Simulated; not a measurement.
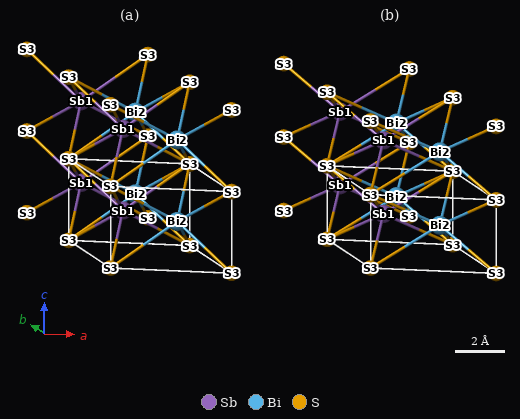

The structure of solid BiSbS (a generated structure, set up in P-6m2) (coarse preliminary run) before (left) and after (right) a relaxation, at one scale.

A ball-and-stick model of the cell of the calculation, repeated 1 × 2 × 2 with one cell outlined, seen slightly off an axis.

All numbers below come from DFT PBE, scalar-relativistic, plane waves, PAW. Set-up: plane-wave cutoff 420 eV; k-point mesh 6 × 6 × 6; occupations gaussian; smearing width 0.1 eV; no spin polarisation; cell and atoms relaxed; force threshold 0.04 eV/Å; at most 70 steps.

Q: Summarise the run.

A: No atom moves by more than 0.005 Å relative to the cell. The drawn cell changes as follows: a = b 5.108 → 5.303 Å (+3.8 %), c 3.493 → 3.145 Å (−10.0 %); the volume changes by −2.9 %. Among the contacts that change: Bi2–S3 3.427 → 3.442 Å, Sb1–S3 3.427 → 3.442 Å. The space group stays P-6m2 (No. 187). The energy falls by 51.2 meV per atom in 4 accepted moves (6 points after the start). All forces vanish by symmetry, so only the cell relaxes. The pressure goes from −0.01 to −0.05 GPa. The line search rejected the trial step at point 3 of the run, counted from 0. The SCF was repeated once at an unchanged geometry on a basis and grid sized afresh for the cell, which shifted the energy by 0.1 meV per atom at most. The run took 41 s on 1 thread of Arm Neoverse V1, on a shared host, peak memory 0.39 GiB.
